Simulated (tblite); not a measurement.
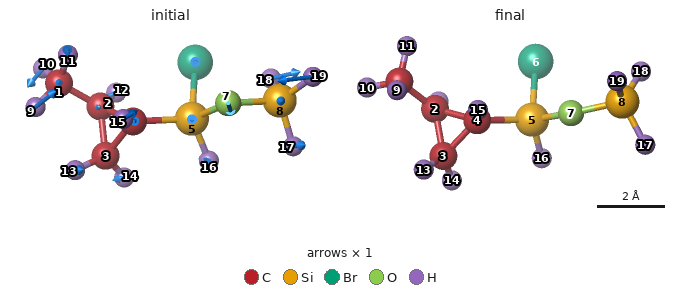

The structure of C₄H₁₁BrOSi₂ before (left) and after (right) a relaxation, at one scale. The blue arrows give the displacements, at their true length.

Style: ball-and-stick. Shown face on.

Computed with GFN2-xTB geometry optimisation, gas phase in tblite 0.8.0. 

> Describe what moved and what it gained.

H19 moves most after the best rigid fit: 1.39 Å. Largest moves by element: H 1.39 Å, O 0.93 Å, Si 0.71 Å, Br 0.54 Å, C 0.39 Å. Among the contacts that change: Br6–Si8 3.421 → 4.059 Å, Si5–Si8 2.725 → 3.145 Å, Si5–O7 1.722 → 1.608 Å, O7–Si8 1.730 → 1.630 Å. Among the angles between lasting bonds that change: Si5–O7–Si8 104.3° → 152.4°, O7–Si8–H19 113.0° → 102.8°, C2–C4–Si5 112.7° → 120.0°. Among other motions, torsion angles change about C1–C2 by about 35°. Over 98 geometry steps the energy falls by 32.5 kcal/mol.

Time and hardware: the GFN2-xTB geometry optimisation behind this (19 atoms in its input) took 1.8 s of wall time on one thread of Arm Neoverse N1, with a peak memory of 0.18 GiB. The host was shared with other jobs.
